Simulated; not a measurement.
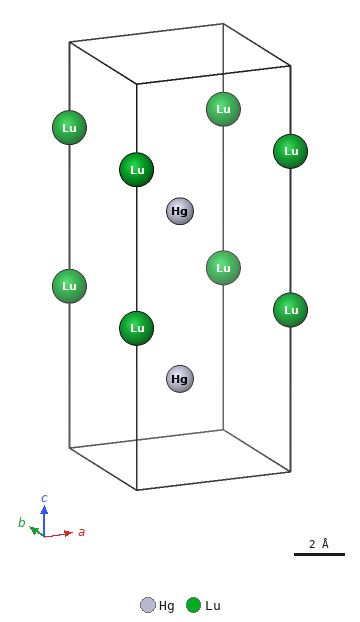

Figure 1. The input geometry (ball-and-stick view of the cell of the calculation, with the vacuum cut short, seen slightly off an axis).

**Run report: LuHg, single-point calculation**

System: LuHg (slab, 4 atoms in the cell).
Method: DFT, PBEsol, plane waves, PAW, no spin polarisation.

Some settings of this run were made unusual or wrong on purpose.

### Input
```yaml
crystal:
  lattice:
    - [6.78348639, 0.0, 0.0]
    - [0.0, 6.78348639, 0.0]
    - [0.0, 0.0, 42.30057328]
  atoms:
    - { symbol: Hg, position: [0.5, 0.5, 0.3797270487] }
    - { symbol: Lu, position: [0.0, 0.0, 0.4599090162] }
    - { symbol: Hg, position: [0.5, 0.5, 0.5461263811] }
    - { symbol: Lu, position: [0.0, 0.0, 0.6173626555] }
basis:
  ecutwfc: 420
kpoints:
  mp_grid: { grid: [8, 8, 1] }
hamiltonian:
  xc: pbesol
scf:
  occupations: { method: gaussian, width: 0.1 }
  max_iter: 80
output:
  forces: true
  eigenvalues: true
efield:
  axis: 3
  dipole_correction: true
  ramp_width: 0.04
```

Hardware: 4 threads of Intel Xeon (Granite Rapids), 16 GiB of memory available, shared host.

Launched with:
```bash
dft run input.yaml --threads 4 --pin off --max-ram 10240MiB --backend cpu --events-out ev --progress --plain --runs-dir out
```

### Log
```
Engine: dft, x86_64-unknown-linux-gnu
Pseudopotentials: kind: paw
Pseudopotential: Hg, paw, valence charge 20, recommended cutoff 420 eV (normal), Hg.paw
Pseudopotential: Lu, paw, valence charge 25, recommended cutoff 420 eV (normal), Lu.paw
Functional definition: PBEsol
  exchange = pbesol_x
  correlation = pbesol_c
Crystal: 4 atoms, lattice volume = 1946.490 Å³
Basis set: ecut = 420 eV, 38073 PW (Γ), exchange–correlation on 96×96×576 points (8 copies of the dense FFT grid, shifted against one another)
Bands: 54, of which v1, the nominal top of the filled ones, is band 45 counted from 1 (44 counted from 0)
Symmetry: 8 space group operations
Space group: P4mm (ITA 99), of the structure as read, at distance tolerance 1.2e-4 Å
k-points: 15 of 64
Non-local potential: Hg, projectors of the file, l = 0: 3, l = 1: 2, l = 2: 2, l = 3: 1
Non-local potential: Lu, projectors of the file, l = 0: 3, l = 1: 2, l = 2: 2, l = 3: 3
PAW form: soft (Blöchl's): semilocal exchange-correlation on the pseudo side does not see the compensation charge
PAW frozen core: Hg, regenerated for the run's functional, and the local potential with it (the file was generated under x = pbe(κ = 0.804, μ = 0.2195149727645171), c = pbe(β = 0.06672455060314922))
PAW frozen core: Lu, regenerated for the run's functional, and the local potential with it (the file was generated under x = pbe(κ = 0.804, μ = 0.2195149727645171), c = pbe(β = 0.06672455060314922))
PAW one-centre angular grid: Hg, 590 points (default); XC on 64 Gauss nodes
PAW one-centre angular grid: Lu, 590 points (default); XC on 64 Gauss nodes
Initial density: superposition of atomic densities (neutral atoms: chi_scale 0, normalization atom), corrected by the library's trained network
Initial wavefunctions: pseudopotential atomic-orbital guess
Functional: x = pbesol(κ = 0.804, μ = 0.12345679012345678), c = pbesol(β = 0.046)
SCF iter   1: F=—  HF=-56548.895999 eV  |F-HF|=—  |Δ(HF+E_count)|=         —  Δρ=3.64e-3  dr2=1.74e0  ethr=1.77e-3  p=0.009 e·Å  D=8.68e-4 V/Å  ΔV_dip=-0.04 eV  dr2_dipole=1.55e-5  V_vac-E_F(+/−)=2.18/2.21 eV  ⟨swp⟩=8.7  Hψ=3077  notcnv=0
efield: sawtooth ramp at fractional position 0.9785 (placed from the atoms, in the widest stretch of the axis that holds none; the zero of the levels goes with the place), width 0.0400; the density the first Hamiltonian is built on has a dipole p = 0.009 e·Å; the dipole correction subtracts the counter field D = 8.68e-4 V/Å, which shifts the + side's vacuum level by -0.04 eV against the − side's; the planar-averaged density in the ramp window peaks in size at 2.1e-7 e/Å³
preconditioner: auto → LDOS  [metal: Δε(μ)=0.017 eV  Ē_g=7.121 eV  σ=0.100 eV  W_gap=0.09  n_scr=150 (ndim 8)  ℏωp=6.4 eV  f_vac=0.762  D(μ)=22.27/eV (n_scr^D=114)  β→1.0]
SCF iter   2: F=—  HF=-56548.653526 eV  |F-HF|=—  |Δ(HF+E_count)|=   2.42e-1  Δρ=2.51e-3  dr2=1.18e0  ethr=1.77e-3  p=0.028 e·Å  D=2.63e-3 V/Å  ΔV_dip=-0.11 eV  dr2_dipole=2.09e-1  V_vac-E_F(+/−)=2.27/2.38 eV  ⟨swp⟩=14.3  Hψ=6193  notcnv=0
automatic band count: the SCF goes on with 63 bands, as 54 were too few: the levels above may hold too much charge
SCF iter   3: F=—  HF=-56548.668157 eV  |F-HF|=—  |Δ(HF+E_count)|=   1.46e-2  Δρ=1.25e-3  dr2=1.71e-1  ethr=1.31e-3  p=0.036 e·Å  D=3.31e-3 V/Å  ΔV_dip=-0.14 eV  dr2_dipole=4.71e-3  V_vac-E_F(+/−)=2.18/2.32 eV  ⟨swp⟩=2.5  Hψ=1218  notcnv=0  defer=28
SCF iter   4: F=—  HF=-56548.682837 eV  |F-HF|=—  |Δ(HF+E_count)|=   1.47e-2  Δρ=9.86e-4  dr2=4.90e-2  ethr=1.90e-4  p=0.045 e·Å  D=4.15e-3 V/Å  ΔV_dip=-0.18 eV  dr2_dipole=1.61e-3  V_vac-E_F(+/−)=2.20/2.37 eV  ⟨swp⟩=2.0  Hψ=1710  notcnv=0  defer=29
SCF iter   5: F=—  HF=-56548.672324 eV  |F-HF|=—  |Δ(HF+E_count)|=   1.05e-2  Δρ=4.57e-4  dr2=2.69e-2  ethr=5.44e-5  p=0.051 e·Å  D=4.73e-3 V/Å  ΔV_dip=-0.20 eV  dr2_dipole=1.81e-4  V_vac-E_F(+/−)=2.19/2.39 eV  ⟨swp⟩=2.0  Hψ=1757  notcnv=0  defer=28
SCF iter   6: F=—  HF=-56548.678100 eV  |F-HF|=—  |Δ(HF+E_count)|=   5.78e-3  Δρ=3.21e-4  dr2=7.57e-3  ethr=2.99e-5  p=0.063 e·Å  D=5.84e-3 V/Å  ΔV_dip=-0.25 eV  dr2_dipole=5.66e-4  V_vac-E_F(+/−)=2.19/2.44 eV  ⟨swp⟩=2.0  Hψ=1198  notcnv=0  defer=28
SCF iter   7: F=—  HF=-56548.678568 eV  |F-HF|=—  |Δ(HF+E_count)|=   4.67e-4  Δρ=1.32e-4  dr2=2.74e-3  ethr=8.42e-6  p=0.069 e·Å  D=6.40e-3 V/Å  ΔV_dip=-0.27 eV  dr2_dipole=3.61e-4  V_vac-E_F(+/−)=2.19/2.46 eV  ⟨swp⟩=2.0  Hψ=1001  notcnv=0  defer=28
SCF iter   8: F=—  HF=-56548.678876 eV  |F-HF|=—  |Δ(HF+E_count)|=   3.08e-4  Δρ=8.84e-5  dr2=3.51e-4  ethr=3.05e-6  p=0.070 e·Å  D=6.53e-3 V/Å  ΔV_dip=-0.28 eV  dr2_dipole=8.60e-6  V_vac-E_F(+/−)=2.19/2.47 eV  ⟨swp⟩=2.0  Hψ=971  notcnv=0  defer=28
SCF iter   9: F=—  HF=-56548.678959 eV  |F-HF|=—  |Δ(HF+E_count)|=   8.30e-5  Δρ=2.68e-5  dr2=5.72e-5  ethr=3.90e-7  p=0.070 e·Å  D=6.51e-3 V/Å  ΔV_dip=-0.28 eV  dr2_dipole=6.31e-6  V_vac-E_F(+/−)=2.19/2.47 eV  ⟨swp⟩=2.1  Hψ=1536  notcnv=0  defer=32
SCF iter  10: F=—  HF=-56548.679059 eV  |F-HF|=—  |Δ(HF+E_count)|=   1.00e-4  Δρ=1.90e-5  dr2=8.99e-5  ethr=6.35e-8  p=0.069 e·Å  D=6.39e-3 V/Å  ΔV_dip=-0.27 eV  dr2_dipole=2.09e-5  V_vac-E_F(+/−)=2.19/2.46 eV  ⟨swp⟩=2.0  Hψ=1464  notcnv=0  defer=32
SCF iter  11: F=—  HF=-56548.679065 eV  |F-HF|=—  |Δ(HF+E_count)|=   6.52e-6  Δρ=1.83e-5  dr2=5.24e-5  ethr=6.35e-8  p=0.068 e·Å  D=6.35e-3 V/Å  ΔV_dip=-0.27 eV  dr2_dipole=4.44e-6  V_vac-E_F(+/−)=2.19/2.46 eV  ⟨swp⟩=2.0  Hψ=1298  notcnv=0  defer=32
SCF iter  12: F=—  HF=-56548.679066 eV  |F-HF|=—  |Δ(HF+E_count)|=   8.03e-7  Δρ=5.80e-6  dr2=6.72e-6  ethr=5.82e-8  p=0.068 e·Å  D=6.33e-3 V/Å  ΔV_dip=-0.27 eV  dr2_dipole=7.30e-7  V_vac-E_F(+/−)=2.19/2.46 eV  ⟨swp⟩=1.0  Hψ=913  notcnv=0  defer=32
SCF iter  13: F=—  HF=-56548.679068 eV  |F-HF|=—  |Δ(HF+E_count)|=   1.95e-6  Δρ=1.06e-5  dr2=5.08e-6  ethr=7.47e-9  p=0.068 e·Å  D=6.32e-3 V/Å  ΔV_dip=-0.27 eV  dr2_dipole=1.06e-7  V_vac-E_F(+/−)=2.19/2.46 eV  ⟨swp⟩=2.2  Hψ=1319  notcnv=0  defer=32
SCF iter  14: F=—  HF=-56548.679068 eV  |F-HF|=—  |Δ(HF+E_count)|=   2.36e-7  Δρ=3.55e-6  dr2=1.68e-6  ethr=5.65e-9  p=0.068 e·Å  D=6.30e-3 V/Å  ΔV_dip=-0.27 eV  dr2_dipole=1.11e-7  V_vac-E_F(+/−)=2.19/2.46 eV  ⟨swp⟩=2.0  Hψ=1188  notcnv=0  defer=32
SCF iter  15: F=—  HF=-56548.679068 eV  |F-HF|=—  |Δ(HF+E_count)|=   4.07e-8  Δρ=1.66e-6  dr2=3.21e-7  ethr=1.87e-9  p=0.068 e·Å  D=6.30e-3 V/Å  ΔV_dip=-0.27 eV  dr2_dipole=1.73e-8  V_vac-E_F(+/−)=2.19/2.46 eV  ⟨swp⟩=2.3  Hψ=1247  notcnv=0  defer=32
SCF iter  16: F=-56548.679068 eV  HF=-56548.679068 eV  |F-HF|=1.39e-8  |Δ(HF+E_count)|=   1.84e-7  Δρ=1.08e-6  dr2=5.02e-8  ethr=1.11e-10  p=0.068 e·Å  D=6.30e-3 V/Å  ΔV_dip=-0.27 eV  dr2_dipole=3.82e-10  V_vac-E_F(+/−)=2.19/2.46 eV  ⟨swp⟩=13.5  Hψ=4495  notcnv=0
SCF 1 converged in 16 iterations: F = -56548.679068 eV  dr2 = 5.02e-8
  greatest PAW one-centre occupation: 1.000 electrons in one spin orbital (limit 2), on the Hg atom at site 2 (counted from 0), in its partial waves of l = 0
```

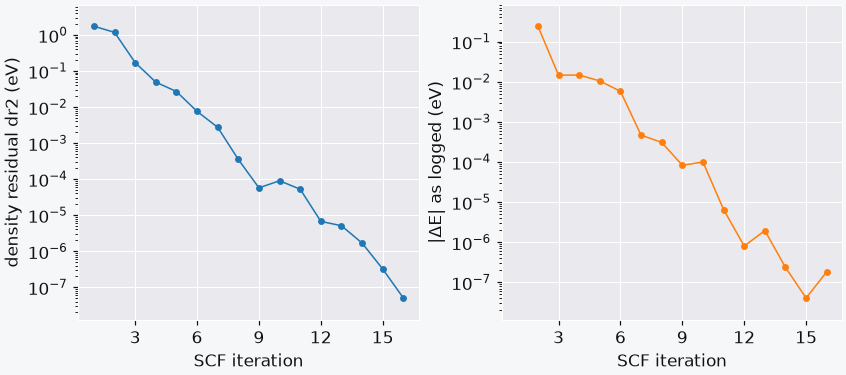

Figure 2. Convergence of the self-consistent field: density residual dr2 and size of the energy change against the SCF iteration. The residual falls almost steadily, with no more than small rises.

```
SCF converged after 16 iterations
Free energy (F): -56548.679068 eV
Harris-Foulkes:  -56548.679068 eV  (|F-HF|=1.39e-8)
Internal energy: -56548.505165 eV  (E = F + TS)
E sigma→0 (E₀):  -56548.592117 eV
Entropy (-TS):   -0.173903 eV (-43.476 meV/atom)
Fermi energy:    -1.304744 eV
Dipole field:    D = 0.006305 V/Å  (p = 0.067826 e·Å, saw-weighted, corrected)
Work function:   Φ+ = 2.1893 eV   Φ− = 2.4560 eV
Levels:          The Fermi level and band energies are counted from a zero that moves with the ramp; work functions are not
--- Per-component energies (eV) ---
  E_band       = -2340.892218
  E_kinetic    = 2025.859767
  E_local      = -83518.693234  (includes V_loc(G=0)·N_el)
  E_nonlocal   = 1330.554538
  E_hartree    = 39519.512460
  E_xc         = -851.949585
  E_vxc        = -1012.780428  (∫ρ·V_xc dr)
  E_paw        = -34120.650998  (= ΣΔE_a)
  E_vpaw       = -204.702314  (= ΣTr[D̂ρ^β])
  E_aug_tail   = 0.001849  (compensation charges beyond the density's cutoff)
  E_efield     = 0.000214  (sawtooth field / dipole correction)
  E_vefield    = -0.154221  (∫n·V_field dr)
  E_ewald      = 19063.818185
  E_core_change = 3.041638  (= ΣΔE_core)
  E_smearing   = -0.173903  (= −TS)
  E_closure    = -0.000000  (closes the sum)
  Σ components = -56548.679068   (vs F -56548.679068, Δ=0.00e0)
--- Forces (eV/Å), atoms counted from 1 ---
  atom   1  Hg     0.00000000     0.00000000     0.04483713
  atom   2  Lu     0.00000000     0.00000000     0.07538868
  atom   3  Hg     0.00000000     0.00000000     0.03131501
  atom   4  Lu    -0.00000000     0.00000000    -0.15153891
  max |Σ_I F_I| component: 1.90e-6 eV/Å
--- Band table (eV; the first three rows and the last of 15) ---
  k-point 0: bands = ["-116.9060", "-116.6793", "-65.3079", "-65.3079", "-65.3057", "-65.0819", "-65.0781", "-65.0781", "-60.6585", "-60.6396", "-31.2784", "-31.2607", "-31.2530", "-31.2530", "-31.2356", "-31.2356", "-9.3361", "-9.3330", "-9.3330", "-9.3312", "-9.3263", "-9.3220", "-9.3155", "-9.3155", "-9.3153", "-9.3153", "-9.3116", "-9.3096", "-9.2952", "-9.2952", "-8.7371", "-8.7360", "-8.7331", "-8.7331", "-8.7325", "-8.5051", "-8.5039", "-8.5039", "-8.4994", "-8.4988", "-5.7675", "-5.5886", "-3.9784", "-3.9558", "-1.3033", "-1.2908", "-1.2863", "-1.1977", "-1.1191", "-1.1191", "-1.0545", "-1.0545", "-1.0042", "-0.9967", "-0.7217", "-0.3767", "-0.1465", "-0.1465", "0.0426", "0.1528", "0.1528", "0.4953", "0.8353"]
  k-point 1: bands = ["-116.9060", "-116.6793", "-65.3079", "-65.3079", "-65.3057", "-65.0819", "-65.0781", "-65.0781", "-60.6585", "-60.6396", "-31.2784", "-31.2607", "-31.2530", "-31.2530", "-31.2356", "-31.2356", "-9.3361", "-9.3330", "-9.3330", "-9.3312", "-9.3263", "-9.3220", "-9.3155", "-9.3155", "-9.3153", "-9.3153", "-9.3116", "-9.3096", "-9.2952", "-9.2952", "-8.7369", "-8.7361", "-8.7332", "-8.7331", "-8.7324", "-8.5050", "-8.5040", "-8.5039", "-8.4992", "-8.4989", "-5.7614", "-5.5794", "-3.9621", "-3.9481", "-1.3005", "-1.2888", "-1.2788", "-1.1973", "-1.1276", "-1.1138", "-1.0716", "-1.0534", "-1.0216", "-1.0109", "-0.7732", "-0.3812", "-0.2557", "-0.1626", "-0.0895", "0.1921", "0.2676", "0.4372", "0.7770"]
  k-point 2: bands = ["-116.9060", "-116.6793", "-65.3079", "-65.3079", "-65.3057", "-65.0819", "-65.0781", "-65.0781", "-60.6585", "-60.6396", "-31.2784", "-31.2607", "-31.2530", "-31.2530", "-31.2356", "-31.2356", "-9.3361", "-9.3331", "-9.3330", "-9.3312", "-9.3263", "-9.3220", "-9.3155", "-9.3155", "-9.3153", "-9.3153", "-9.3116", "-9.3096", "-9.2952", "-9.2952", "-8.7364", "-8.7362", "-8.7334", "-8.7331", "-8.7322", "-8.5049", "-8.5042", "-8.5038", "-8.4991", "-8.4986", "-5.7465", "-5.5567", "-3.9440", "-3.9070", "-1.2869", "-1.2788", "-1.2595", "-1.1943", "-1.1489", "-1.1091", "-1.1016", "-1.0668", "-1.0463", "-1.0385", "-0.8758", "-0.6096", "-0.4655", "-0.2961", "0.0620", "0.2866", "0.2957", "0.3924", "0.7328"]
  k-point 14: bands = ["-116.9060", "-116.6793", "-65.3079", "-65.3079", "-65.3057", "-65.0819", "-65.0781", "-65.0781", "-60.6585", "-60.6396", "-31.2784", "-31.2607", "-31.2530", "-31.2530", "-31.2356", "-31.2356", "-9.3361", "-9.3331", "-9.3331", "-9.3312", "-9.3263", "-9.3220", "-9.3155", "-9.3155", "-9.3153", "-9.3153", "-9.3116", "-9.3096", "-9.2952", "-9.2952", "-8.7370", "-8.7343", "-8.7336", "-8.7336", "-8.7314", "-8.5044", "-8.5044", "-8.5040", "-8.5002", "-8.4963", "-5.6944", "-5.4843", "-3.7577", "-3.6758", "-1.3295", "-1.3295", "-1.2924", "-1.2140", "-1.2140", "-1.1883", "-1.1354", "-1.0652", "-1.0652", "-1.0387", "-0.9633", "-0.9605", "-0.7808", "-0.7808", "-0.4196", "0.2152", "0.2490", "0.2490", "0.2957"]
```

### Outcome

```json
{"quantity": "outcome", "value": "converged"}
{"quantity": "electrons treated", "value": "90"}
{"quantity": "free energy", "value": "−56548.6791 eV"}
{"quantity": "Fermi energy", "value": "−1.305 eV"}
{"quantity": "gap on the k-point mesh", "value": "none (metallic)"}
{"quantity": "largest force (length of the vector)", "value": "0.152 eV/Å"}
{"quantity": "wall time", "value": "36 s (CPU time 2.4 min)"}
{"quantity": "peak memory", "value": "3.3 GiB"}
```

A setting was made wrong on purpose: a lattice typed in bohr (`crystal.lattice`). Numbers in bohr are read as ångström, so the cell is 1.89 times too large and the atoms hardly bond. The program still converged, but the numbers can't be taken as results for the intended system.
